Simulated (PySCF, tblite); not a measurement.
**C₂H₅NO₂, a complex of two parts: NMR shifts, interaction energy, infrared bands, spin-spin couplings and core binding energies**

Aim: the NMR shifts, interaction energy, infrared bands, spin-spin couplings and core binding energies of `O=C=O` with `CN`.

Programs: tblite 0.8.0 and PySCF 2.14.0. All values are calculated, for the isolated system unless a continuum is named. Atoms count from 0, parts from 1.

## (1) The system as given

10 atoms, charge 0, multiplicity 1; geometry: rigid parts in contact. Parts: 1 = atoms 0–2, `O=C=O`, charge 0; 2 = atoms 3–9, `CN`, charge 0.

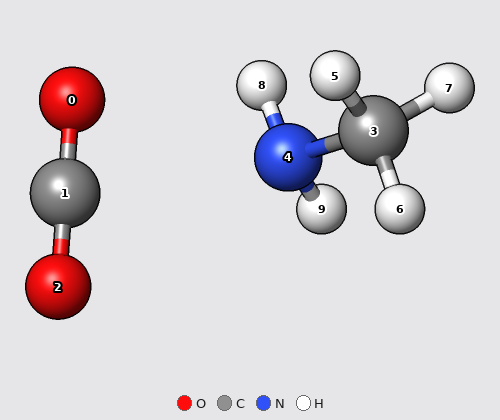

The starting geometry (oxygen red, carbon grey, nitrogen blue, hydrogen white), atoms numbered.

## (2) Docking the parts with GFN2-xTB

Job settings and geometry (Å):

```
{"job": {"kind": "dock", "xc": "GFN2-xTB", "basis": "xTB"}, "charge": 0, "multiplicity": 1, "parts": [{"atoms": "0-2", "charge": 0, "multiplicity": 1}, {"atoms": "3-9", "charge": 0, "multiplicity": 1}]}
O      1.031012    -0.494893     0.002715
C     -0.000005    -0.000002     0.000005
O     -1.031007     0.494894    -0.002720
C      0.139309    -1.416165    -3.539917
N      0.507743    -0.384891    -2.585750
H      0.112640    -2.374212    -3.022022
H     -0.860471    -1.200380    -3.915098
H      0.820383    -1.505853    -4.398729
H      1.434394    -0.566160    -2.214077
H      0.532099     0.521592    -3.041191
```

With the program's defaults for keys left out, this is: GFN2-xTB search for minima from random contacts, gas phase.

Started as:

```console
> OMP_NUM_THREADS=1 python cluster_run.py task.json out
```

This one command runs all jobs of the session in turn.

Output:

```text
step      E/eV     max force
  0    -486.99919    0.564
  1    -487.00454    0.669
  2    -487.01271    0.993
  3    -487.01999    0.324
  4    -487.02216    0.216
  5    -487.03063    0.311
  6    -487.03854    0.506
  7    -487.04675    0.448
  8    -487.05283    0.190
  9    -487.05510    0.095
 10    -487.05595    0.092
 11    -487.05672    0.106
 12    -487.05752    0.098
 13    -487.05818    0.076
 14    -487.05866    0.057
 15    -487.05900    0.052
 16    -487.05917    0.038
 17    -487.05929    0.033
 18    -487.05941    0.034
 19    -487.05956    0.047
 20    -487.05981    0.055
 21    -487.06017    0.073
 22    -487.06064    0.086
 23    -487.06128    0.094
 24    -487.06221    0.127
 25    -487.06338    0.133
 26    -487.06451    0.139
 27    -487.06560    0.107
 28    -487.06643    0.123
 29    -487.06693    0.072
 30    -487.06740    0.075
 31    -487.06800    0.065
 32    -487.06860    0.084
 33    -487.06925    0.105
 34    -487.06987    0.114
 35    -487.07080    0.086
 36    -487.07139    0.093
 37    -487.07218    0.092
 38    -487.07321    0.162
 39    -487.07444    0.211
 40    -487.07513    0.337
 41    -487.07796    0.192
 42    -487.08053    0.253
 43    -487.08227    0.412
 44    -487.08484    0.360
 45    -487.08571    0.175
 46    -487.08690    0.122
 47    -487.08787    0.151
 48    -487.08858    0.091
 49    -487.08859    0.088
 50    -487.08887    0.043
 51    -487.08899    0.039
 52    -487.08918    0.034
 53    -487.08941    0.039
 54    -487.08975    0.055
 55    -487.09015    0.070
 56    -487.09069    0.078
 57    -487.09129    0.069
 58    -487.09189    0.089
 59    -487.09230    0.070
 60    -487.09246    0.038
 61    -487.09251    0.030
 62    -487.09255    0.027
 63    -487.09263    0.043
 64    -487.09277    0.075
 65    -487.09295    0.082
 66    -487.09313    0.087
 67    -487.09326    0.031
 68    -487.09331    0.019
 69    -487.09334    0.017
 70    -487.09335    0.005

distinct minima (kcal/mol above the one taken): 0.00 1.61
by PBE0-D3(BJ)/def2-SVP single points: 0.00 3.43
binding energy -2.959 kcal/mol
```

Step by step: (not every step is listed)

```tsv
step	energy from step 0 (eV)	largest force (eV/Å)
0	0.0000	0.5641
2	-0.0135	0.9923
4	-0.0230	0.2162
6	-0.0394	0.5056
8	-0.0536	0.1904
10	-0.0568	0.0923
12	-0.0583	0.0973
14	-0.0595	0.0572
16	-0.0600	0.0375
20	-0.0606	0.0549
24	-0.0630	0.1272
28	-0.0672	0.1230
32	-0.0694	0.0839
36	-0.0722	0.0931
40	-0.0759	0.3368
44	-0.0856	0.3593
48	-0.0894	0.0903
52	-0.0900	0.0337
56	-0.0915	0.0783
60	-0.0933	0.0389
62	-0.0934	0.0269
64	-0.0936	0.0747
66	-0.0939	0.0862
68	-0.0941	0.0191
70	-0.0942	0.0051
```

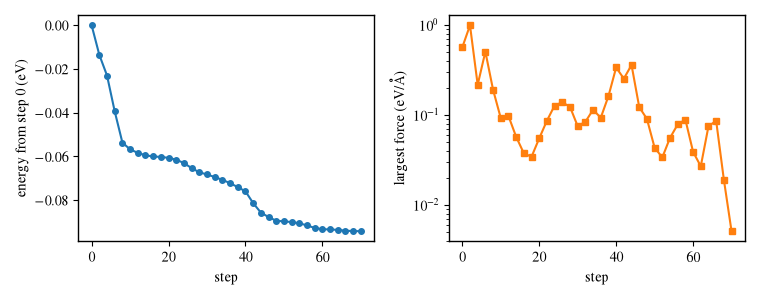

Energy and force, step by step.

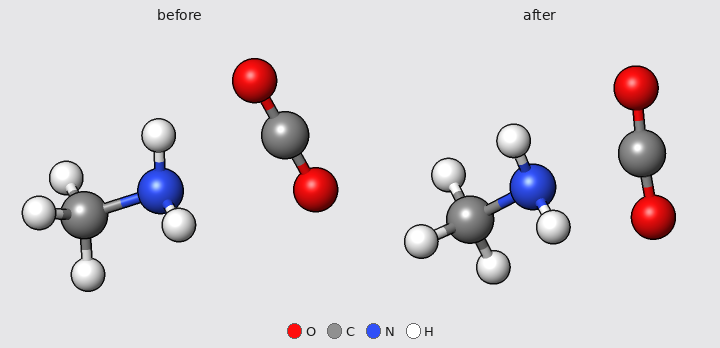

The geometry before (left) and after (right).

Close pairs (by a distance rule), those that changed most:

```tsv
bond	before (Å)	after (Å)	change (Å)
C1–O2	1.144	1.146	+0.003
O0–C1	1.144	1.146	+0.003
C3–N4	1.452	1.454	+0.002
C3–H7	1.100	1.098	-0.002
N4–H8	1.015	1.015	-0.000
C3–H5	1.089	1.089	-0.000
N4–H9	1.015	1.015	-0.000
C3–H6	1.089	1.089	-0.000
```

Contacts between the parts in the structure taken on (a selection, picked against the atoms' radii; other short pairs can be missing):

```tsv
atoms	distance (Å)	kind (by distance and angle)	angle (°)
C1···N4	2.52	inside the van der Waals sum	–
```

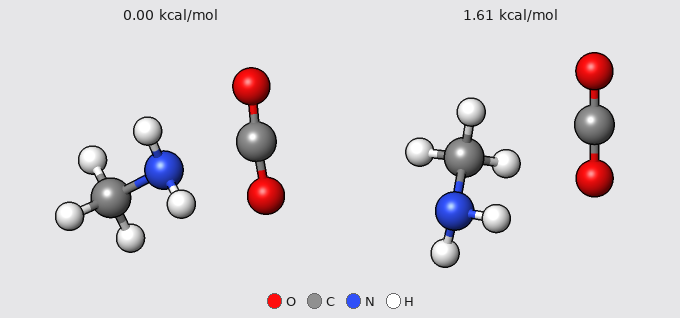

The minima found from 6 starts, with xTB energies counted from the lowest.

## (3) Geometry optimisation at PBE0-D3(BJ)/def2-SVPD

Job settings and geometry (Å):

```
{"job": {"xc": "PBE0", "basis": "def2-SVPD", "d3": "d3bj", "grid": 2, "kind": "geom", "shake": 0.01}, "charge": 0, "multiplicity": 1, "parts": [{"atoms": "0-2", "charge": 0, "multiplicity": 1}, {"atoms": "3-9", "charge": 0, "multiplicity": 1}]}
O      0.854187    -0.590791     0.229173
C     -0.128097    -0.175795    -0.271469
O     -1.147477     0.228156    -0.656360
C      0.122036    -1.334967    -3.320585
N      0.831969    -0.323591    -2.608004
H      0.260135    -2.294715    -2.840078
H     -0.963067    -1.104658    -3.245654
H      0.373222    -1.418017    -4.383061
H      1.825230    -0.522772    -2.592196
H      0.699510     0.585498    -3.027077
```

Output:

```text
step   0  E = -283.94239938  max force = 0.027571
step   1  E = -283.94511229  max force = 0.006961
step   2  E = -283.94519733  max force = 0.000581
step   3  E = -283.94520416  max force = 0.000296
optimisation converged
```

It took 26 s on 1 thread of Arm Neoverse V2, shared host; peak memory 0.69 GiB.

Relaxation path:

```tsv
step	energy from step 0 (eV)	largest force component (eV/Å)
0	0.0000	1.4178
1	-0.0738	0.3579
2	-0.0761	0.0299
3	-0.0763	0.0152
```

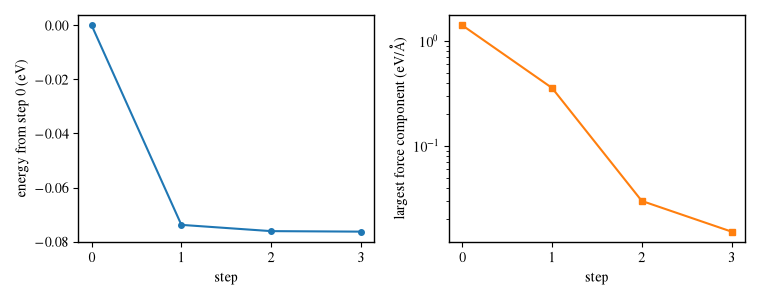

Energy and force, step by step.

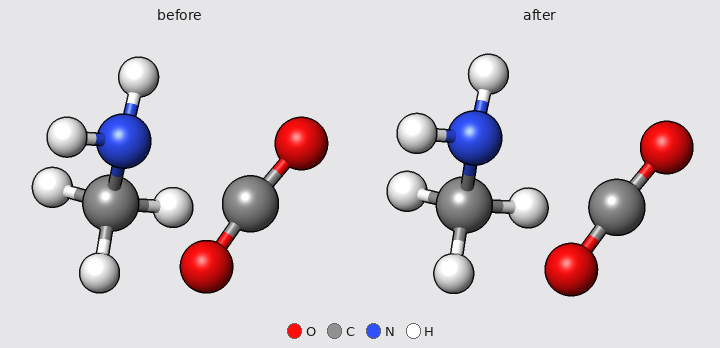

The geometry before (left) and after (right).

Distances of close pairs at the start and the end, largest changes first:

```tsv
bond	before (Å)	after (Å)	change (Å)
C3–N4	1.426	1.451	+0.024
O0–C1	1.178	1.160	-0.018
C3–H5	1.082	1.099	+0.017
C3–H6	1.112	1.099	-0.013
C3–H7	1.095	1.105	+0.010
N4–H9	1.010	1.015	+0.005
N4–H8	1.013	1.014	+0.001
C1–O2	1.162	1.161	-0.001
```

The next job starts from the end point, and lists it.

```tsv
at the end point	value
point group (found at 0.08 Å tolerance)	C1
rotational constants (GHz, main isotopes)	8.191, 2.552, 2.180
dipole moment (D)	1.92
```

Contacts at the end point (a selection, picked against the atoms' radii; other short pairs can be missing):

```tsv
atoms	distance (Å)	kind (by distance and angle)	angle (°)
C1···N4	2.81	inside the van der Waals sum	–
```

Against the parts relaxed at this level the binding energy is -4.36 kcal/mol, without counterpoise.

## (4) Shielding tensors: PBE0/pcSseg-2

Job settings and geometry (Å):

```
{"job": {"kind": "nmr", "xc": "PBE0", "basis": "pcSseg-2"}, "charge": 0, "multiplicity": 1, "parts": [{"atoms": "0-2", "charge": 0, "multiplicity": 1}, {"atoms": "3-9", "charge": 0, "multiplicity": 1}]}
O      0.814464    -0.574244     0.348279
C     -0.158043    -0.176816    -0.144649
O     -1.165696     0.220823    -0.562382
C      0.118422    -1.334509    -3.412196
N      0.897286    -0.308645    -2.744375
H      0.276452    -2.298885    -2.909235
H     -0.950895    -1.096209    -3.323555
H      0.348678    -1.472405    -4.484452
H      1.889336    -0.520432    -2.754393
H      0.774724     0.598581    -3.181836
```

Method: GIAO PBE0/pcSseg-2 NMR shielding, non-relativistic, gas phase.

Output:

```text
coarse grid: 8512 points
cycle   1  E = -284.1057858525  dE =  6.078e-01  |g| = 8.975e-01  |ddm| = 2.125e+00
cycle   2  E = -283.8681203732  dE =  2.377e-01  |g| = 1.495e+00  |ddm| = 9.949e-01
cycle   3  E = -284.2513191834  dE = -3.832e-01  |g| = 7.365e-02  |ddm| = 6.390e-01
cycle   4  E = -284.2521521390  dE = -8.330e-04  |g| = 4.213e-02  |ddm| = 7.467e-02
cycle   5  E = -284.2525027639  dE = -3.506e-04  |g| = 8.083e-03  |ddm| = 2.501e-02
cycle   6  E = -284.2525149644  dE = -1.220e-05  |g| = 2.348e-03  |ddm| = 5.580e-03
cycle   7  E = -284.2525159139  dE = -9.495e-07  |g| = 7.846e-04  |ddm| = 1.252e-03
final grid: 82688 points
cycle   8  E = -284.2490127795  dE = -5.147e-05  |g| = 1.140e-02  |ddm| = 3.340e-02
cycle   9  E = -284.2489776162  dE =  3.516e-05  |g| = 1.827e-02  |ddm| = 1.230e-02
cycle  10  E = -284.2490361377  dE = -5.852e-05  |g| = 1.557e-03  |ddm| = 7.711e-03
cycle  11  E = -284.2490365801  dE = -4.425e-07  |g| = 5.462e-04  |ddm| = 8.664e-04
cycle  12  E = -284.2490366226  dE = -4.243e-08  |g| = 2.581e-04  |ddm| = 2.942e-04
cycle  13  E = -284.2490366350  dE = -1.248e-08  |g| = 3.625e-05  |ddm| = 1.164e-04
cycle  14  E = -284.2490366353  dE = -2.282e-10  |g| = 1.190e-05  |ddm| = 2.737e-05
converged SCF energy = -284.2490366353

GIAO shielding tensors (ppm)
atom      isotropic    diamagn.    paramagn.     s11        s22        s33       span
  0 O      200.673     395.040    -194.366     93.043    112.115    396.862    303.819
  1 C       50.971     267.695    -216.724    -67.575    -63.969    284.458    352.033
  2 O      202.766     395.062    -192.296     95.546    113.287    399.466    303.920
  3 C      153.116     234.533     -81.417    130.943    143.618    184.787     53.844
  4 N      238.983     307.004     -68.021    212.797    236.775    267.376     54.579
  5 H       28.858      28.088       0.770     24.861     27.472     34.240      9.378
  6 H       28.722      28.221       0.501     24.409     28.044     33.714      9.304
  7 H       28.596      23.972       4.624     23.413     26.589     35.786     12.373
  8 H       30.983      31.406      -0.423     24.771     28.036     40.141     15.370
  9 H       31.027      31.696      -0.668     24.976     28.024     40.081     15.106

== part 1 alone, relaxed ==
coarse grid: 3264 points
cycle   1  E = -188.3429220980  dE =  6.332e-01  |g| = 8.453e-01  |ddm| = 1.477e+00
cycle   2  E = -188.1061002993  dE =  2.368e-01  |g| = 1.464e+00  |ddm| = 8.971e-01
cycle   3  E = -188.4686627577  dE = -3.626e-01  |g| = 2.589e-02  |ddm| = 6.033e-01
cycle   4  E = -188.4687611565  dE = -9.840e-05  |g| = 1.107e-02  |ddm| = 2.342e-02
cycle   5  E = -188.4687851102  dE = -2.395e-05  |g| = 1.885e-03  |ddm| = 8.349e-03
cycle   6  E = -188.4687855947  dE = -4.845e-07  |g| = 1.906e-04  |ddm| = 6.863e-04
final grid: 33624 points
cycle   7  E = -188.4643850859  dE = -9.184e-06  |g| = 9.520e-03  |ddm| = 2.296e-02
cycle   8  E = -188.4643579250  dE =  2.716e-05  |g| = 1.596e-02  |ddm| = 9.122e-03
cycle   9  E = -188.4643998562  dE = -4.193e-05  |g| = 2.667e-04  |ddm| = 5.973e-03
cycle  10  E = -188.4643998688  dE = -1.255e-08  |g| = 5.204e-05  |ddm| = 1.791e-04
cycle  11  E = -188.4643998689  dE = -1.655e-10  |g| = 4.496e-05  |ddm| = 4.510e-05
cycle  12  E = -188.4643998693  dE = -3.634e-10  |g| = 5.468e-06  |ddm| = 1.810e-05
converged SCF energy = -188.4643998693

GIAO shielding tensors (ppm)
atom      isotropic    diamagn.    paramagn.     s11        s22        s33       span
  0 O      212.650     392.324    -179.674    111.741    111.742    414.467    302.726
  1 C       51.466     266.405    -214.939    -65.574    -65.574    285.548    351.122
  2 O      212.650     392.324    -179.675    111.741    111.741    414.467    302.726

== part 2 alone, relaxed ==
coarse grid: 5248 points
cycle   1  E = -95.7512710917  dE = -2.394e-02  |g| = 3.418e-01  |ddm| = 1.523e+00
cycle   2  E = -95.7360948226  dE =  1.518e-02  |g| = 4.405e-01  |ddm| = 5.601e-01
cycle   3  E = -95.7788622164  dE = -4.277e-02  |g| = 3.340e-02  |ddm| = 3.011e-01
cycle   4  E = -95.7790424207  dE = -1.802e-04  |g| = 1.272e-02  |ddm| = 2.226e-02
cycle   5  E = -95.7790748120  dE = -3.239e-05  |g| = 3.536e-03  |ddm| = 8.064e-03
cycle   6  E = -95.7790775676  dE = -2.756e-06  |g| = 2.857e-04  |ddm| = 1.985e-03
final grid: 49064 points
cycle   7  E = -95.7802602726  dE = -4.166e-05  |g| = 6.023e-03  |ddm| = 1.870e-02
cycle   8  E = -95.7802561041  dE =  4.169e-06  |g| = 7.445e-03  |ddm| = 7.582e-03
cycle   9  E = -95.7802685896  dE = -1.249e-05  |g| = 5.004e-04  |ddm| = 4.307e-03
cycle  10  E = -95.7802686318  dE = -4.223e-08  |g| = 2.132e-04  |ddm| = 3.677e-04
cycle  11  E = -95.7802686411  dE = -9.326e-09  |g| = 2.777e-05  |ddm| = 1.124e-04
cycle  12  E = -95.7802686413  dE = -1.619e-10  |g| = 2.546e-06  |ddm| = 1.922e-05
converged SCF energy = -95.7802686413

GIAO shielding tensors (ppm)
atom      isotropic    diamagn.    paramagn.     s11        s22        s33       span
  0 C      152.195     239.036     -86.842    129.923    142.350    184.311     54.388
  1 N      244.524     313.545     -69.021    210.290    248.224    275.058     64.769
  2 H       28.844      29.090      -0.247     24.961     27.208     34.362      9.401
  3 H       28.844      29.089      -0.245     24.962     27.208     34.362      9.400
  4 H       28.589      29.375      -0.787     23.626     26.814     35.326     11.700
  5 H       31.267      31.367      -0.101     24.224     28.884     40.692     16.468
  6 H       31.267      31.365      -0.098     24.224     28.884     40.692     16.468
```

Wall time 28 s (1 thread of Arm Neoverse V2, shared host); peak memory 1 GiB.

No reference compound was run at this level, so shieldings alone are listed.

```tsv
atoms	environment	σ (ppm)
C1	carbon bonded to 2 O	51.0
C3	carbon bonded to N, 3 H	153.1
H7	hydrogen on a carbon bonded to N	28.60
H6	hydrogen on a carbon bonded to N	28.72
H5	hydrogen on a carbon bonded to N	28.86
H8	hydrogen on a nitrogen bonded to C	30.98
H9	hydrogen on a nitrogen bonded to C	31.03
O0	oxygen bonded to C	200.7
O2	oxygen bonded to C	202.8
N4	nitrogen bonded to C, 2 H	239.0
```

Charges from the same density, by scheme (e):

```tsv
atoms	Mulliken	IAO	Hirshfeld	ESP fit
O0	-0.27	-0.37	-0.18	-0.36
C1	0.54	0.71	0.32	0.65
O2	-0.28	-0.37	-0.18	-0.35
C3	0.05	-0.31	-0.08	0.16
N4	-0.44	-0.60	-0.23	-0.62
```

Mulliken charges:

```tsv
atom	value (e)
O0	-0.27
C1	0.54
O2	-0.28
C3	0.05
N4	-0.44
H5	0.04
H6	0.05
H7	0.03
H8	0.15
H9	0.14
```

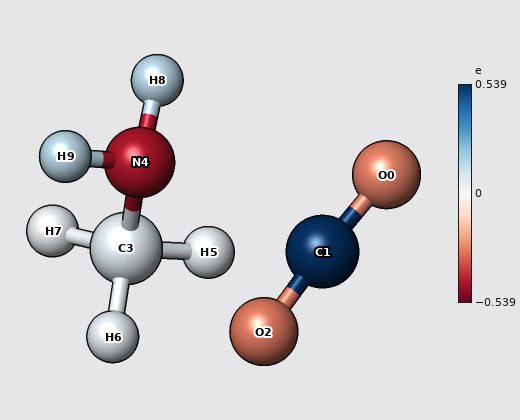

Mulliken charges, as colours on the atoms.

Mayer bond orders: O0–C1 2.10, C1–O2 2.08, C3–N4 0.94.

What binding changes (parts relaxed alone, same level, their own basis):

```tsv
atom	σ alone (ppm)	σ in the cluster	shift on binding (ppm)
O0	212.65	200.67	+11.98
O2	212.65	202.77	+9.88
N4	244.52	238.98	+5.54
C3	152.19	153.12	-0.92
C1	51.47	50.97	+0.50
H8	31.27	30.98	+0.28
H9	31.27	31.03	+0.24
H6	28.84	28.72	+0.12
H5	28.84	28.86	-0.01
```

(Continued in part 2 of 3.)
